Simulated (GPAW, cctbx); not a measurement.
# Where the spherical-atom model fails for NaCl

NaCl in the cubic space group Fm3̄m, a = 5.682 Å. X-ray intensities were simulated from a PBE density from GPAW (a 450 eV cutoff and 6 × 6 × 6 k-points), with known thermal motion and noise (60,000 counts for the strongest reflection, and 0.5 % on top), and then refined in cctbx with spherical atoms, as is usual. The goodness of fit tells how far the misfit exceeds the noise, for three ranges of the data; d is the spacing of the reflecting planes.

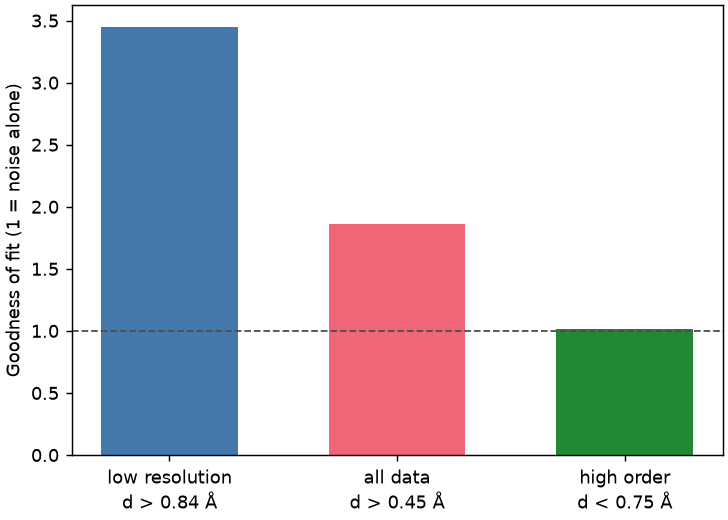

With the low-resolution data alone the goodness of fit is 3.5, with the high-order data 1.0. Electrons moved by bonding scatter mostly to low angles, and spherical atoms can't follow them there. In all three fits the displacement parameters stay within 5 % or three standard uncertainties of the true ones.

What the underlying runs cost (NaCl), on shared hosts:

| program | run | level | atoms | k-mesh | cutoff | hardware | runs | wall time |
| --- | --- | --- | --- | --- | --- | --- | --- | --- |
| GPAW | SCF and density | PBE | 2 | 6×6×6 | 450 eV | 4 MPI ranks of Arm Neoverse N1 | 1 | 6.2 s |
| cctbx | simulated reflections | – | – | – | – | 1 thread of Arm Neoverse N1 | 1 | 0.4 s |
| cctbx | refinement | – | – | – | – | 1 thread of Arm Neoverse N1 | 3 | 0.52 to 0.63 s each |

Each time is that of one step. Some steps read the files of earlier runs, which need not all be listed here.
